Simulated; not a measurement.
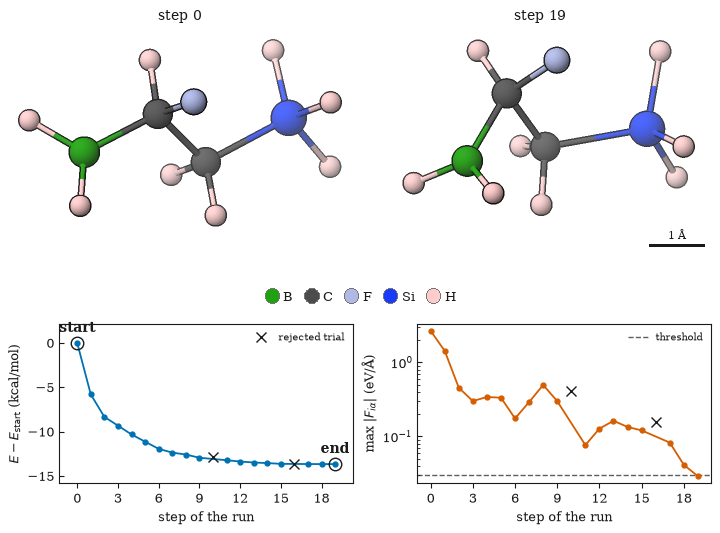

First and last geometry of a relaxation of C2H8BFSi (coarse preliminary run), with the history of the run. Style: ball-and-stick. Shown at a tilt.

The start comes from a force field.

Theory: RKS PBE-D4/def2-SVP.

The input:
```yaml
crystal:
  periodic: [false, false, false]
  atoms:
    - {symbol: B, position_ang: [-2.179500, -0.176900, 0.389500]}
    - {symbol: C, position_ang: [-0.809800, 0.472300, -0.006000]}
    - {symbol: F, position_ang: [-0.578100, 1.550100, 0.814900]}
    - {symbol: C, position_ang: [0.365000, -0.572200, 0.134600]}
    - {symbol: Si, position_ang: [1.956400, 0.079400, -0.428700]}
    - {symbol: H, position_ang: [-2.418700, -0.541500, 1.462100]}
    - {symbol: H, position_ang: [-3.070700, -0.154100, -0.417700]}
    - {symbol: H, position_ang: [-0.812300, 0.851000, -1.062500]}
    - {symbol: H, position_ang: [0.380200, -0.891800, 1.239500]}
    - {symbol: H, position_ang: [0.058500, -1.466200, -0.469300]}
    - {symbol: H, position_ang: [1.862600, 0.508700, -1.796200]}
    - {symbol: H, position_ang: [2.991600, -0.957300, -0.256400]}
    - {symbol: H, position_ang: [2.275100, 1.263700, 0.411000]}
basis:
  gaussian: {orbitals: def2-SVP}
hamiltonian: {xc: pbe, dispersion: d4}
relax: {f_tol: 0.03, max_steps: 200}
```

Q: Did the run converge, and what did it change?

A: It converged. After 17 accepted moves (19 points after the start) the energy has fallen by 13.6 kcal/mol. Largest force component: 2.7 eV/Å at the start, 0.029 eV/Å at the end. The line search rejected the trial steps at points 10, 16 of the run, counted from 0. The largest move after the best rigid fit is that of H7, 1.27 Å. By element the largest moves are H 1.27 Å, F 0.90 Å, C 0.49 Å, B 0.47 Å, Si 0.33 Å. Some distances before and after: B1–C4 2.588 → 2.100 Å, C4–Si5 1.810 → 1.914 Å, Si5–H11 1.436 → 1.501 Å, B1–H6 1.158 → 1.214 Å. Among the angles between lasting bonds that change: B1–C2–C4 110.7° → 85.3°, B1–C2–H8 112.1° → 121.7°, B1–C2–F3 108.8° → 117.3°. Among other motions, groups turn about C2–C4 by about 45°.

| step | E − E(0), kcal/mol | largest force component, eV/Å | note |
| --- | --- | --- | --- |
| 0 | 0.00 | 2.6650 |  |
| 1 | -5.79 | 1.4310 |  |
| 2 | -8.32 | 0.4546 |  |
| 3 | -9.31 | 0.3008 |  |
| 4 | -10.30 | 0.3411 |  |
| 5 | -11.11 | 0.3338 |  |
| 6 | -11.93 | 0.1749 |  |
| 7 | -12.35 | 0.2913 |  |
| 8 | -12.57 | 0.4968 |  |
| 9 | -12.93 | 0.2993 |  |
| 10 | -12.83 | 0.4100 | rejected |
| 11 | -13.21 | 0.0764 |  |
| 12 | -13.35 | 0.1275 |  |
| 13 | -13.47 | 0.1627 |  |
| 14 | -13.53 | 0.1343 |  |
| 15 | -13.61 | 0.1207 |  |
| 16 | -13.61 | 0.1568 | rejected |
| 17 | -13.64 | 0.0826 |  |
| 18 | -13.64 | 0.0413 |  |
| 19 | -13.64 | 0.0290 |  |

The run behind this (13 atoms in its input) took 45 s of wall time on 4 threads (processor not recorded). The program was a development build.
